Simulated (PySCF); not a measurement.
Run report: C₅H₆F₂, NMR shielding calculation

- system: C₅H₆F₂
- method: GIAO PBE0/pcSseg-1 NMR shielding, non-relativistic, gas phase (PySCF 2.14.0)

The geometry comes from this level: PBE0-D3(BJ)/def2-SVP. Figures and captions count atoms from 1; the log counts them from 0 in places.

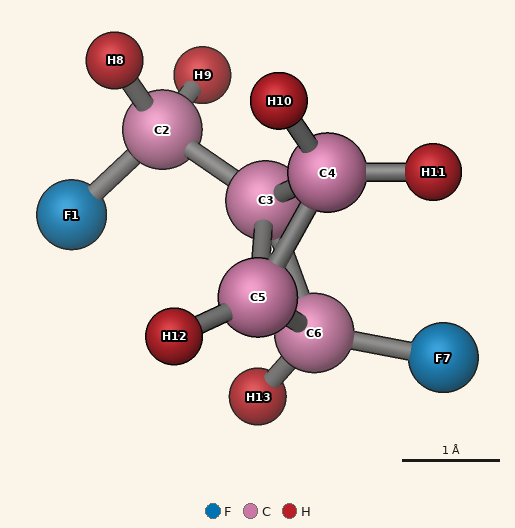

*The structure (ball-and-stick view, seen at a tilt; atoms are numbered from 1 in the order of the input).*

Bond lengths as drawn: C–C 1.47 to 1.50 Å, C–F 1.37 Å and C–H 1.09 to 1.10 Å.

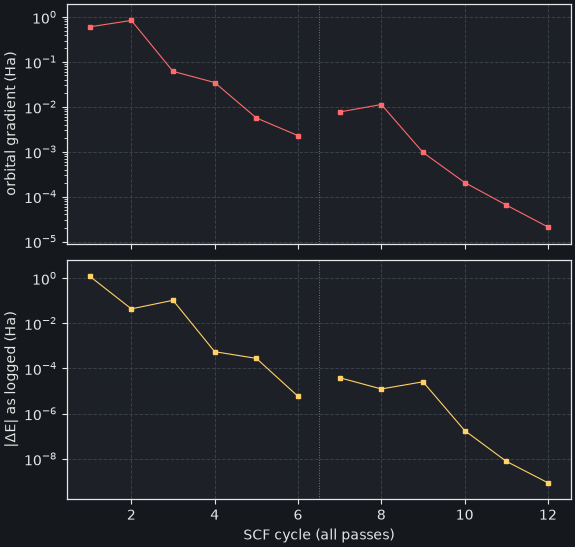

*Convergence of the self-consistent field: orbital gradient and size of the energy change against the SCF cycle. The dotted line marks the change from a coarse to the final integration grid.*

The first 6 cycles use a coarse grid, the final grid takes over at cycle 7, and the field converges after 12 cycles in all.

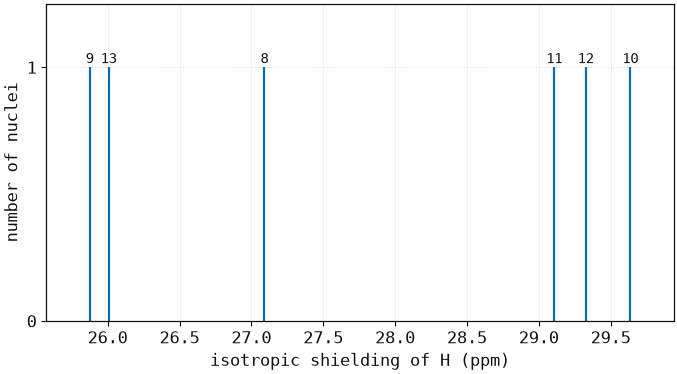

*Isotropic shieldings of the hydrogen nuclei in this fixed geometry, labelled by atom number; shielding grows to the right, so chemical shift grows to the left.*

The least shielded is H9 (25.9 ppm), the most shielded H10 (29.6 ppm).

The input and output of the run follow.

**Input**
```
{"job": {"kind": "nmr", "xc": "PBE0", "basis": "pcSseg-1", "pop": false}, "charge": 0, "multiplicity": 1}
F      2.032503     1.170226    -0.863303
C      1.524282     0.221302    -0.008662
C      0.152833    -0.165782    -0.427333
C     -1.090306    -0.341054     0.384309
C     -1.059731     0.667208    -0.716177
C     -0.459034    -0.173857    -1.766651
F     -1.114816    -1.273680    -2.240661
H      1.500799     0.635860     1.014512
H      2.204777    -0.647298    -0.015102
H     -1.062039     0.051917     1.407605
H     -1.680003    -1.256516     0.264219
H     -1.197507     1.747530    -0.671495
H      0.093875     0.327578    -2.568597
```

The first line tells a small driver script what to run in PySCF; the rest is the geometry in Å.

Run as:
```bash
OMP_NUM_THREADS=1 python <driver script> task.json out
```

**Log**
```
coarse grid: 11328 points
cycle   1  E = -393.1688082529  dE =  1.216e+00  |g| = 6.057e-01  |ddm| = 3.231e+00
cycle   2  E = -393.1252712694  dE =  4.354e-02  |g| = 8.427e-01  |ddm| = 1.081e+00
cycle   3  E = -393.2298976077  dE = -1.046e-01  |g| = 6.177e-02  |ddm| = 6.553e-01
cycle   4  E = -393.2304522970  dE = -5.547e-04  |g| = 3.484e-02  |ddm| = 8.081e-02
cycle   5  E = -393.2307316384  dE = -2.793e-04  |g| = 5.667e-03  |ddm| = 3.690e-02
cycle   6  E = -393.2307374827  dE = -5.844e-06  |g| = 2.285e-03  |ddm| = 6.147e-03
final grid: 111480 points
cycle   7  E = -393.2852733961  dE = -3.884e-05  |g| = 7.698e-03  |ddm| = 3.173e-02
cycle   8  E = -393.2852610435  dE =  1.235e-05  |g| = 1.129e-02  |ddm| = 1.694e-02
cycle   9  E = -393.2852867203  dE = -2.568e-05  |g| = 9.643e-04  |ddm| = 9.418e-03
cycle  10  E = -393.2852868990  dE = -1.787e-07  |g| = 2.063e-04  |ddm| = 9.172e-04
cycle  11  E = -393.2852869068  dE = -7.725e-09  |g| = 6.485e-05  |ddm| = 2.250e-04
cycle  12  E = -393.2852869076  dE = -8.640e-10  |g| = 2.104e-05  |ddm| = 7.182e-05
converged SCF energy = -393.2852869076

GIAO shielding tensors (ppm)
atom      isotropic    diamagn.    paramagn.     s11        s22        s33       span
  0 F      420.407     471.992     -51.585    391.503    406.663    463.056     71.552
  1 C      103.518     240.633    -137.115     69.380     85.388    155.787     86.408
  2 C      160.517     253.814     -93.297    122.812    163.536    195.204     72.393
  3 C      153.918     250.886     -96.968    134.458    161.293    166.002     31.543
  4 C      167.031     257.036     -90.006    133.647    169.223    198.222     64.575
  5 C       94.819     248.262    -153.443     58.033     78.617    147.807     89.773
  6 F      411.596     471.024     -59.428    376.900    406.665    451.224     74.324
  7 H       27.091      28.819      -1.728     22.059     27.705     31.508      9.449
  8 H       25.875      27.394      -1.519     21.209     26.129     30.287      9.078
  9 H       29.636      30.945      -1.309     25.072     25.675     38.162     13.090
 10 H       29.107      28.823       0.284     22.654     27.207     37.460     14.806
 11 H       29.326      31.973      -2.647     24.281     26.041     37.656     13.375
 12 H       26.007      30.168      -4.161     20.898     26.854     30.269      9.371
```

**Key numbers**

```tsv
quantity	value
outcome	converged
total energy	−393.285287 hartree
HOMO	−7.86 eV
LUMO	1.45 eV
dipole moment	2.21 D
isotropic shielding, F	411.6 to 420.4 ppm
isotropic shielding, C	94.8 to 167.0 ppm
isotropic shielding, H	25.9 to 29.6 ppm
hardware	1 CPU thread, shared host
wall time	11 s
peak memory	0.8 GiB
```

Hardware used: one thread of Arm Neoverse V2. The machine was shared with other jobs.
